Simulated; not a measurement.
# GeH2ClOF2: nudged elastic band (part 1 of 2)

- system: GeH2ClOF2, multiplicity 2
- method: UKS PBE/def2-SVP

The run did not end well. It belongs to a series of runs on one base structure; here: band between the two ends.

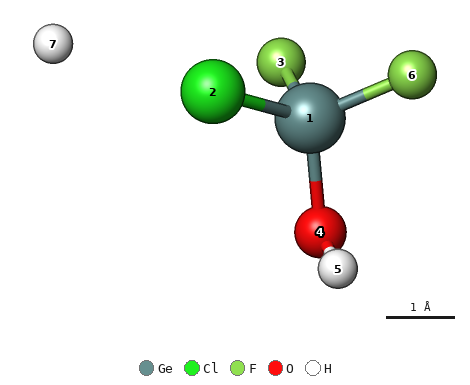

Fig. 1: The starting structure (ball-and-stick view, seen at a tilt; atoms are numbered from 1 in the order of the input). Sticks mark near contacts. Bond lengths as drawn: Cl–Ge 2.14 Å, F–Ge 1.73 to 1.74 Å, Ge–O 1.76 Å and H–O 0.98 Å.

## Input file
```yaml
crystal:
  periodic: [false, false, false]
  atoms:
    - { symbol: Ge, position_ang: [-0.032026, -0.006706, -0.180221] }
    - { symbol: Cl, position_ang: [-0.068782, -0.008677, 1.959743] }
    - { symbol: F, position_ang: [1.600978, 0.041638, -0.743137] }
    - { symbol: O, position_ang: [-0.843403, 1.366805, -0.926185] }
    - { symbol: H, position_ang: [-1.785038, 1.40593, -0.668915] }
    - { symbol: F, position_ang: [-0.718871, -1.506275, -0.726484] }
    - { symbol: H, position_ang: [0.014842, -0.005715, 5.375197] }
magnetization:
  spin_polarized: true
  initial_magnetization: 1
basis:
  gaussian: { orbitals: def2-SVP }
hamiltonian:
  xc: pbe
neb:
  order_check: false
  images: 7
  f_tol: 0.03
  max_iterations: 60
  final_atoms:
    - { symbol: Ge, position_ang: [-0.60598019, 0.14986441, 0.27742286] }
    - { symbol: Cl, position_ang: [-0.23280378, -0.4069311, 3.39689976] }
    - { symbol: F, position_ang: [1.09055208, 0.32430102, 0.81928668] }
    - { symbol: O, position_ang: [-0.66942567, 1.40485586, -1.01571329] }
    - { symbol: H, position_ang: [-1.52328082, 1.36952818, -1.49296396] }
    - { symbol: F, position_ang: [-0.63932452, -1.44991282, -0.4693708] }
    - { symbol: H, position_ang: [0.7479629, -0.10470555, 2.57443675] }
  initial_path:
    images:
      - { positions_ang: [[-0.032026, -0.006706, -0.180221], [-0.068782, -0.008677, 1.959743], [1.600978, 0.041638, -0.743137], [-0.843403, 1.366805, -0.926185], [-1.785038, 1.40593, -0.668915], [-0.718871, -1.506275, -0.726484], [0.014842, -0.005715, 5.375197]] }
      - { positions_ang: [[-0.0239011, -0.00492465, -0.13514569], [-0.05194186, -0.00680802, 2.087327], [1.59700907, 0.03147961, -0.69687872], [-0.84079562, 1.3863515, -0.84189169], [-1.78642117, 1.35802378, -0.70476072], [-0.73670515, -1.4722618, -0.68506947], [0.01045583, -0.00486043, 5.06641729]] }
      - { positions_ang: [[-0.0157762, -0.0031433, -0.09007037], [-0.03510171, -0.00493904, 2.214911], [1.59304015, 0.02132123, -0.65062045], [-0.83818824, 1.405898, -0.75759837], [-1.78780435, 1.31011756, -0.74060644], [-0.7545393, -1.4382486, -0.64365494], [0.00606966, -0.00400585, 4.75763757]] }
      - { positions_ang: [[-0.00765131, -0.00136195, -0.04499506], [-0.01826157, -0.00307006, 2.342495], [1.58907122, 0.01116284, -0.60436217], [-0.83558086, 1.4254445, -0.67330506], [-1.78918752, 1.26221135, -0.77645216], [-0.77237345, -1.40423541, -0.60224041], [0.00168349, -0.00315128, 4.44885786]] }
      - { positions_ang: [[0.00047359, 0.0004194, 8.026e-05], [-0.00142143, -0.00120108, 2.470079], [1.58510229, 0.00100446, -0.55810389], [-0.83297348, 1.444991, -0.58901175], [-1.79057069, 1.21430513, -0.81229789], [-0.7902076, -1.37022221, -0.56082588], [-0.00270268, -0.0022967, 4.14007815]] }
      - { positions_ang: [[-0.15113985, 0.03778065, 0.06941591], [-0.05926701, -0.10263358, 2.70178419], [1.46146474, 0.0818286, -0.21375625], [-0.79208653, 1.43495722, -0.69568713], [-1.72374823, 1.25311089, -0.98246441], [-0.75248683, -1.39014486, -0.53796211], [0.18496372, -0.02789892, 3.7486678]] }
      - { positions_ang: [[-0.3027533, 0.07514191, 0.13875156], [-0.1171126, -0.20406609, 2.93348938], [1.33782719, 0.16265274, 0.13059139], [-0.75119958, 1.42492343, -0.80236252], [-1.65692576, 1.29191666, -1.15263092], [-0.71476606, -1.41006751, -0.51509834], [0.37263011, -0.05350113, 3.35725745]] }
      - { positions_ang: [[-0.45436674, 0.11250316, 0.20808721], [-0.17495819, -0.3054986, 3.16519457], [1.21418963, 0.24347688, 0.47493904], [-0.71031263, 1.41488964, -0.9090379], [-1.59010329, 1.33072242, -1.32279744], [-0.67704529, -1.42999017, -0.49223457], [0.5602965, -0.07910334, 2.9658471]] }
      - { positions_ang: [[-0.60598019, 0.14986441, 0.27742286], [-0.23280378, -0.4069311, 3.39689976], [1.09055208, 0.32430102, 0.81928668], [-0.66942567, 1.40485586, -1.01571329], [-1.52328082, 1.36952818, -1.49296396], [-0.63932452, -1.44991282, -0.4693708], [0.7479629, -0.10470555, 2.57443675]] }
```

Hardware: 4 threads of AMD EPYC (Zen 5), 32 GiB of memory available, shared host.

Launched with:
```bash
dft run input.yaml --threads 4 --pin off --max-ram 5120MiB --backend cpu --events-out ev --progress --plain --runs-dir out
```

## Log
```
Engine: dft, x86_64-unknown-linux-gnu
Functional definition: PBE
  parameter kappa = 0.804
  parameter beta = 0.06672455060314922
  exchange = pbe_x(kappa = kappa, mu = beta*pi^2/3)
  correlation = pbe_c(beta = beta)
1101 factors; their error is unknown
mean field evaluation 1: about -76509.1328 eV, gradient 5.1e1 eV
mean field evaluation 2: about -76460.7300 eV, gradient 1.2e2 eV
mean field evaluation 4: about -76517.0278 eV, gradient 1.2e1 eV
mean field evaluation 8: about -76517.4914 eV, gradient 7.3e-2 eV
mean field evaluation 16: about -76517.4247 eV, gradient 5.4e-5 eV
mean field -76517.42470014 eV, -2811.9634923567 hartree, gradient 5.4e-5 eV, S^2 0.750003; 0 other end points of the search recorded, 0 dependent functions left out
the calculation of the forces begins
reference -76517.42474090 eV, -2811.9634938548 hartree; 39, 38 occupied and 63, 64 virtual orbitals, 1101 factors
1101 factors; their error is unknown
mean field evaluation 32: about -76518.1254 eV, gradient 1.3e-3 eV
mean field -76518.12541710 eV, -2811.9892432301 hartree, gradient 3.3e-5 eV, S^2 0.751565; 0 other end points of the search recorded, 0 dependent functions left out
[... from here on the field's lines of each further geometry are left out, up to the last ...]
NEB iter   1: max|band force component| = 1.253e2 eV/Å  barrier→ = 25.7547 eV  barrier← = 26.4554 eV  Δτ_max = 0.2000 Å  (275 SCF iters)
NEB iter   2: max|band force component| = 6.050e1 eV/Å  barrier→ = 10.8057 eV  barrier← = 11.5064 eV  Δτ_max = 0.2000 Å  (225 SCF iters)
NEB iter   3: max|band force component| = 3.341e1 eV/Å  barrier→ = 4.3339 eV  barrier← = 5.0347 eV  Δτ_max = 0.2000 Å  (227 SCF iters)
NEB iter   4: max|band force component| = 1.550e1 eV/Å  barrier→ = 1.2186 eV  barrier← = 1.9193 eV  Δτ_max = 0.2000 Å  (231 SCF iters)
NEB iter   5: max|band force component| = 6.438e0 eV/Å  barrier→ = 0.1932 eV  barrier← = 0.8939 eV  Δτ_max = 0.2000 Å  (227 SCF iters)
NEB iter   6: max|band force component| = 3.601e0 eV/Å  barrier→ = 0.7108 eV  barrier← = 1.4115 eV  Δτ_max = 0.2000 Å  (228 SCF iters)
NEB iter   7: max|band force component| = 1.237e0 eV/Å  barrier→ = 0.0736 eV  barrier← = 0.7743 eV  Δτ_max = 0.2000 Å  (228 SCF iters)
NEB iter   8: max|band force component| = 6.911e-1 eV/Å  barrier→ = 0.0539 eV  barrier← = 0.7546 eV  Δτ_max = 0.2000 Å  (220 SCF iters)
NEB iter   9: max|band force component| = 1.924e0 eV/Å  barrier→ = 0.0836 eV  barrier← = 0.7843 eV  Δτ_max = 0.1014 Å  (223 SCF iters)
NEB iter  10: max|band force component| = 1.693e-1 eV/Å  barrier→ = 0.0460 eV  barrier← = 0.7467 eV  CI = image 2  Δτ_max = 0.2000 Å  (211 SCF iters)
NEB iter  11: max|band force component| = 4.290e-1 eV/Å  barrier→ = 0.1029 eV  barrier← = 0.8036 eV  CI = image 2  Δτ_max = 0.1009 Å  (218 SCF iters)
NEB iter  12: max|band force component| = 6.954e-1 eV/Å  barrier→ = 0.1231 eV  barrier← = 0.8238 eV  CI = image 2  Δτ_max = 0.1002 Å  (219 SCF iters)
NEB iter  13: max|band force component| = 6.614e-1 eV/Å  barrier→ = 0.1253 eV  barrier← = 0.8261 eV  CI = image 2  Δτ_max = 0.1921 Å  (217 SCF iters)
NEB iter  14: max|band force component| = 9.043e-1 eV/Å  barrier→ = 0.1267 eV  barrier← = 0.8274 eV  CI = image 2  Δτ_max = 0.1941 Å  (220 SCF iters)
NEB iter  15: max|band force component| = 8.468e-1 eV/Å  barrier→ = 0.1296 eV  barrier← = 0.8303 eV  CI = image 2  Δτ_max = 0.1962 Å  (229 SCF iters)
NEB iter  16: max|band force component| = 5.640e-1 eV/Å  barrier→ = 0.1349 eV  barrier← = 0.8357 eV  CI = image 2  Δτ_max = 0.1962 Å  (229 SCF iters)
NEB iter  17: max|band force component| = 6.499e-1 eV/Å  barrier→ = 0.1094 eV  barrier← = 0.8102 eV  CI = image 2  Δτ_max = 0.1925 Å  (221 SCF iters)
NEB iter  18: max|band force component| = 6.156e-1 eV/Å  barrier→ = 0.0694 eV  barrier← = 0.7701 eV  CI = image 2  Δτ_max = 0.1960 Å  (223 SCF iters)
NEB iter  19: max|band force component| = 4.824e-1 eV/Å  barrier→ = 0.0714 eV  barrier← = 0.7721 eV  CI = image 2  Δτ_max = 0.1998 Å  (220 SCF iters)
NEB iter  20: max|band force component| = 4.567e-1 eV/Å  barrier→ = 0.1062 eV  barrier← = 0.8069 eV  CI = image 2  Δτ_max = 0.1958 Å  (228 SCF iters)
NEB iter  21: max|band force component| = 6.579e-1 eV/Å  barrier→ = 0.1564 eV  barrier← = 0.8572 eV  CI = image 2  Δτ_max = 0.1941 Å  (223 SCF iters)
NEB iter  22: max|band force component| = 7.069e-1 eV/Å  barrier→ = 0.1300 eV  barrier← = 0.8308 eV  CI = image 2  Δτ_max = 0.1992 Å  (221 SCF iters)
NEB iter  23: max|band force component| = 5.628e-1 eV/Å  barrier→ = 0.0830 eV  barrier← = 0.7837 eV  CI = image 2  Δτ_max = 0.1979 Å  (219 SCF iters)
NEB iter  24: max|band force component| = 4.177e-1 eV/Å  barrier→ = 0.0316 eV  barrier← = 0.7323 eV  CI = image 2  Δτ_max = 0.2000 Å  (232 SCF iters)
NEB iter  25: max|band force component| = 2.501e-1 eV/Å  barrier→ = 0.0178 eV  barrier← = 0.7185 eV  CI = image 2  Δτ_max = 0.2000 Å  (219 SCF iters)
NEB iter  26: max|band force component| = 4.157e-1 eV/Å  barrier→ = 0.0091 eV  barrier← = 0.7098 eV  CI = image 2  Δτ_max = 0.1008 Å  (228 SCF iters)
NEB iter  27: max|band force component| = 1.887e-1 eV/Å  barrier→ = 0.0051 eV  barrier← = 0.7058 eV  CI = image 2  Δτ_max = 0.2000 Å  (212 SCF iters)
NEB iter  28: max|band force component| = 1.486e-1 eV/Å  barrier→ = 0.0022 eV  barrier← = 0.7029 eV  CI = image 2  Δτ_max = 0.2000 Å  (215 SCF iters)
NEB iter  29: max|band force component| = 5.836e-1 eV/Å  barrier→ = 0.0006 eV  barrier← = 0.7013 eV  CI = image 2  Δτ_max = 0.1006 Å  (225 SCF iters)
NEB iter  30: max|band force component| = 4.821e-1 eV/Å  barrier→ = -0.0006 eV  barrier← = 0.7002 eV  CI = image 2  Δτ_max = 0.1006 Å  (220 SCF iters)
NEB iter  31: max|band force component| = 5.792e-1 eV/Å  barrier→ = -0.0010 eV  barrier← = 0.6998 eV  CI = image 2  Δτ_max = 0.0505 Å  (214 SCF iters)
NEB iter  32: max|band force component| = 3.584e-1 eV/Å  barrier→ = -0.0011 eV  barrier← = 0.6996 eV  CI = image 2  Δτ_max = 0.0998 Å  (206 SCF iters)
NEB iter  33: max|band force component| = 4.608e-1 eV/Å  barrier→ = -0.0012 eV  barrier← = 0.6995 eV  CI = image 2  Δτ_max = 0.1984 Å  (207 SCF iters)
NEB iter  34: max|band force component| = 6.917e-1 eV/Å  barrier→ = -0.0013 eV  barrier← = 0.6994 eV  CI = image 2  Δτ_max = 0.1001 Å  (213 SCF iters)
NEB iter  35: max|band force component| = 9.223e-1 eV/Å  barrier→ = -0.0013 eV  barrier← = 0.6994 eV  CI = image 2  Δτ_max = 0.0997 Å  (198 SCF iters)
NEB iter  36: max|band force component| = 1.165e0 eV/Å  barrier→ = -0.0014 eV  barrier← = 0.6993 eV  CI = image 2  Δτ_max = 0.2000 Å  (200 SCF iters)
NEB iter  37: max|band force component| = 1.522e0 eV/Å  barrier→ = -0.0014 eV  barrier← = 0.6993 eV  CI = image 2  Δτ_max = 0.2000 Å  (216 SCF iters)
NEB iter  38: max|band force component| = 1.834e0 eV/Å  barrier→ = -0.0015 eV  barrier← = 0.6993 eV  CI = image 2  Δτ_max = 0.2000 Å  (219 SCF iters)
NEB iter  39: max|band force component| = 2.234e0 eV/Å  barrier→ = -0.0015 eV  barrier← = 0.6992 eV  CI = image 2  Δτ_max = 0.2000 Å  (213 SCF iters)
NEB iter  40: max|band force component| = 2.250e0 eV/Å  barrier→ = -0.0015 eV  barrier← = 0.6992 eV  CI = image 2  Δτ_max = 0.2000 Å  (214 SCF iters)
NEB iter  41: max|band force component| = 2.086e0 eV/Å  barrier→ = -0.0015 eV  barrier← = 0.6992 eV  CI = image 2  Δτ_max = 0.2000 Å  (216 SCF iters)
NEB iter  42: max|band force component| = 2.376e0 eV/Å  barrier→ = -0.0015 eV  barrier← = 0.6992 eV  CI = image 2  Δτ_max = 0.2000 Å  (214 SCF iters)
NEB iter  43: max|band force component| = 1.980e0 eV/Å  barrier→ = -0.0015 eV  barrier← = 0.6992 eV  CI = image 2  Δτ_max = 0.2000 Å  (206 SCF iters)
NEB iter  44: max|band force component| = 1.047e0 eV/Å  barrier→ = -0.0015 eV  barrier← = 0.6992 eV  CI = image 2  Δτ_max = 0.1970 Å  (210 SCF iters)
NEB iter  45: max|band force component| = 1.022e0 eV/Å  barrier→ = -0.0015 eV  barrier← = 0.6992 eV  CI = image 2  Δτ_max = 0.2000 Å  (207 SCF iters)
NEB iter  46: max|band force component| = 1.119e0 eV/Å  barrier→ = -0.0015 eV  barrier← = 0.6992 eV  CI = image 2  Δτ_max = 0.1982 Å  (210 SCF iters)
NEB iter  47: max|band force component| = 7.216e-1 eV/Å  barrier→ = -0.0015 eV  barrier← = 0.6992 eV  CI = image 2  Δτ_max = 0.2000 Å  (212 SCF iters)
NEB iter  48: max|band force component| = 5.579e-1 eV/Å  barrier→ = -0.0015 eV  barrier← = 0.6992 eV  CI = image 2  Δτ_max = 0.1969 Å  (212 SCF iters)
NEB iter  49: max|band force component| = 3.628e-1 eV/Å  barrier→ = -0.0015 eV  barrier← = 0.6992 eV  CI = image 2  Δτ_max = 0.2000 Å  (209 SCF iters)
NEB iter  50: max|band force component| = 4.592e-1 eV/Å  barrier→ = -0.0015 eV  barrier← = 0.6992 eV  CI = image 2  Δτ_max = 0.1005 Å  (214 SCF iters)
NEB iter  51: max|band force component| = 5.765e-1 eV/Å  barrier→ = -0.0015 eV  barrier← = 0.6992 eV  CI = image 2  Δτ_max = 0.0498 Å  (204 SCF iters)
NEB iter  52: max|band force component| = 3.170e-1 eV/Å  barrier→ = -0.0015 eV  barrier← = 0.6992 eV  CI = image 2  Δτ_max = 0.1001 Å  (196 SCF iters)
NEB iter  53: max|band force component| = 4.666e-1 eV/Å  barrier→ = -0.0015 eV  barrier← = 0.6992 eV  CI = image 2  Δτ_max = 0.1975 Å  (211 SCF iters)
NEB iter  54: max|band force component| = 5.283e-1 eV/Å  barrier→ = -0.0015 eV  barrier← = 0.6992 eV  CI = image 2  Δτ_max = 0.1005 Å  (223 SCF iters)
NEB iter  55: max|band force component| = 4.634e-1 eV/Å  barrier→ = -0.0015 eV  barrier← = 0.6992 eV  CI = image 2  Δτ_max = 0.1981 Å  (212 SCF iters)
NEB iter  56: max|band force component| = 3.509e-1 eV/Å  barrier→ = -0.0015 eV  barrier← = 0.6993 eV  CI = image 2  Δτ_max = 0.2000 Å  (219 SCF iters)
NEB iter  57: max|band force component| = 3.285e0 eV/Å  barrier→ = 0.0687 eV  barrier← = 0.7694 eV  CI = image 3  Δτ_max = 0.2000 Å  (232 SCF iters)
NEB iter  58: max|band force component| = 9.351e-1 eV/Å  barrier→ = -0.0001 eV  barrier← = 0.7006 eV  CI = image 2  Δτ_max = 0.1947 Å  (228 SCF iters)
NEB iter  59: max|band force component| = 2.384e0 eV/Å  barrier→ = 0.1201 eV  barrier← = 0.8208 eV  CI = image 3  Δτ_max = 0.2000 Å  (225 SCF iters)
the calculation of the forces begins
reference -76518.12450589 eV, -2811.9892097437 hartree; 39, 38 occupied and 63, 64 virtual orbitals, 1101 factors
these checks for a lower state are left out or cut short: starts, cluster_reference, orbital_swaps, neighbouring_geometries, increment
1101 factors; their error is unknown
mean field -76518.12417257 eV, -2811.9891974946 hartree, gradient 4.1e-5 eV, S^2 0.751556; 0 other end points of the search recorded, 0 dependent functions left out
the calculation of the forces begins
reference -76518.12420386 eV, -2811.9891986446 hartree; 39, 38 occupied and 63, 64 virtual orbitals, 1101 factors
NEB iter  60: max|band force component| = 1.527e0 eV/Å  barrier→ = 0.0492 eV  barrier← = 0.7499 eV  CI = image 3  Δτ_max = 0.2000 Å  (224 SCF iters)
```

Time and hardware: the PBE/def2-SVP path search behind this (7 atoms in its input) lasted 4.3 min of wall time on 4 threads of AMD EPYC 9R45 (Zen 5). The machine was shared with other jobs. The program was a development build.
